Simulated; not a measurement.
# Redistribution: Sn(CH3)3Cl + C3H5ClSn → Sn(CH3)2Cl2 + C4H8Sn

Species: Sn(CH3)3Cl (trimethyltin chloride), singlet; C3H5ClSn `C#[C][SnH]([CH3])[Cl]`, singlet; Sn(CH3)2Cl2 (dimethyltin dichloride), singlet; C4H8Sn `C#[C][SnH]([CH3])[CH3]`, singlet. The partners trade CH3 for Cl; both sit on Sn, so the bond types are kept.

Shapes, held fixed at every level: PBE0-D4/def2-TZVP. Programs: an electronic-structure code. Electronic energies: no zero-point or thermal term.

```tsv
level	kind	ΔE (kJ/mol)	less CCSD(T)/def2-TZVPP
HF/def2-TZVPP	Hartree–Fock	-1.1	+2.1
PBE-D4/def2-TZVPP	GGA	-4.9	-1.7
r2SCAN-D4/def2-TZVPP	meta-GGA	-4.3	-1.1
B3LYP-D4/def2-TZVPP	global hybrid	-3.9	-0.7
wB97M-V/def2-TZVPP	range-separated hybrid	-3.1	+0.1
wB97X-V/def2-TZVPP	range-separated hybrid	-2.8	+0.4
MP2/def2-TZVPP	perturbation theory	-3.4	-0.2
CCSD(T)/def2-TZVPP	coupled cluster or CI	-3.2	0.0
```

The highest level, CCSD(T)/def2-TZVPP, gives ΔE = -3.2 kJ/mol; the levels span -4.9 to -1.1. That is about zero within the method's error. The column of differences is taken from that level and isn't an error. No measured value is set beside it here. For atoms past krypton def2 sets carry core potentials with scalar relativity. Outer-core shells of Sn are correlated in most correlated rows, in sets that cover them unevenly.

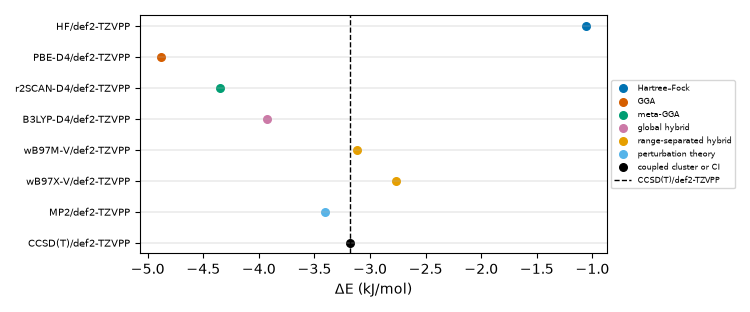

The values of the table, level by level.

Timing: 27 timed runs behind this (inputs of 10 to 14 atoms) took 2 s to 2.7 min of wall time each (median 9.5 s), on 2 to 4 threads of AMD EPYC 7R13 (where recorded), plus one NVIDIA H100 GPU for 20 of the runs. Some hosts and some GPUs were shared, so the times are rough. The program was a development build.
